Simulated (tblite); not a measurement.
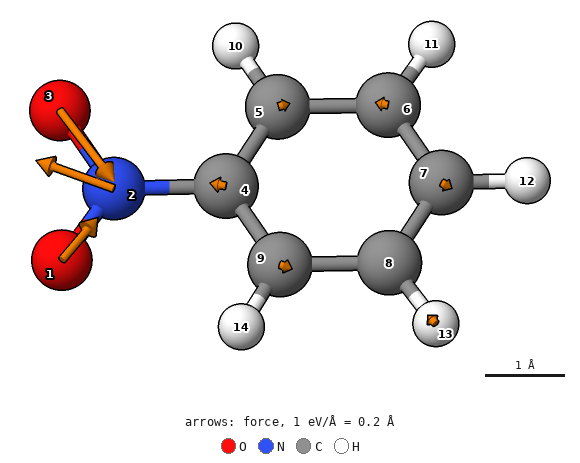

Starting geometry of C$_{6}$H$_{5}$NO$_{2}$ with the computed forces as orange arrows. The picture is a ball-and-stick view, seen at a tilt.

All numbers below come from GFN2-xTB geometry optimisation, gas phase (tblite). 

**What follows when this structure is relaxed?**

It isn't relaxed: the largest force vector, on O3, is 6.60 eV/Å. The final displacements follow the starting forces only in part (cosine between the two patterns 0.80). The largest move after the best rigid fit is that of O3, 0.14 Å. Largest moves by element: O 0.14 Å, H 0.07 Å, N 0.04 Å, C 0.02 Å. Some distances before and after: N2–O3 1.396 → 1.213 Å, O1–N2 1.275 → 1.212 Å, C8–H13 1.107 → 1.079 Å, N2–C4 1.420 → 1.442 Å. Among the angles between lasting bonds that change: O1–N2–O3 119.4° → 124.7°, O1–N2–C4 122.5° → 117.7°, C4–C9–H14 123.3° → 119.3°. After 21 geometry steps the energy has fallen by 21.6 kcal/mol. The run took 0.11 s on 1 thread of Arm Neoverse V1, on a shared host.
